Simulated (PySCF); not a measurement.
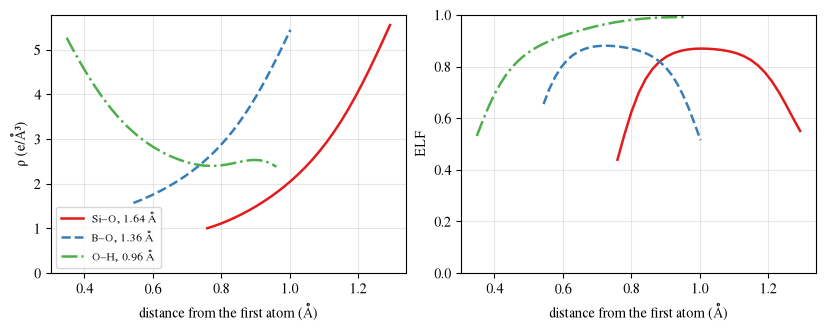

The picture shows: BH5O6Si (SMILES OB(O)O[Si](O)(O)O). Electron density and ELF along straight lines between neighbouring atoms. The curves leave out the atomic cores.

Geometry: PBE0-D3(BJ)/def2-SVP.

These are results of PBE0/pcSseg-1, SCF density, gas phase, non-relativistic (PySCF 2.14.0), not measurements.

The calculation's input:

```
{"job": {"kind": "nmr", "xc": "PBE0", "basis": "pcSseg-1"}, "charge": 0, "multiplicity": 1}
O     -1.576293    -1.981014    -1.326563
B     -1.024496    -1.092622    -0.456740
O     -1.521213    -1.021283     0.823591
O     -0.003681    -0.274947    -0.825098
Si     0.891125     0.770417     0.109559
O      2.252329    -0.069172     0.481223
O     -0.020064     1.247916     1.391579
O      1.333964     2.113192    -0.728837
H     -1.133082    -1.951084    -2.180512
H     -2.232788    -1.651783     0.972130
H      2.998911     0.463021     0.769854
H     -0.675989     0.578597     1.640339
H      0.721022     2.851496    -0.662923
```

Run with:

```sh
OMP_NUM_THREADS=1 python cluster_run.py task.json out
```

### Compare the contacts.

Si–O (1.64 Å): ρ is about 1.2 e/Å³ halfway; the ELF peaks at about 0.85 between the atoms; a shared but strongly polarised pair.
B–O (1.36 Å): ρ is about 2.1 e/Å³ halfway; the ELF peaks at about 0.90 between the atoms: a polar covalent bond.
O–H (0.96 Å): ρ at the midpoint is about 3.7 e/Å³; the ELF climbs to about 1 towards the hydrogen, as it does in any bond to H; an ordinary covalent bond to hydrogen.

The PBE0/pcSseg-1 NMR shielding run behind this (13 atoms in its input) took 21 s of wall time on one thread of Intel Xeon 6975P-C, with a peak memory of 0.91 GiB. The host was shared with other jobs.
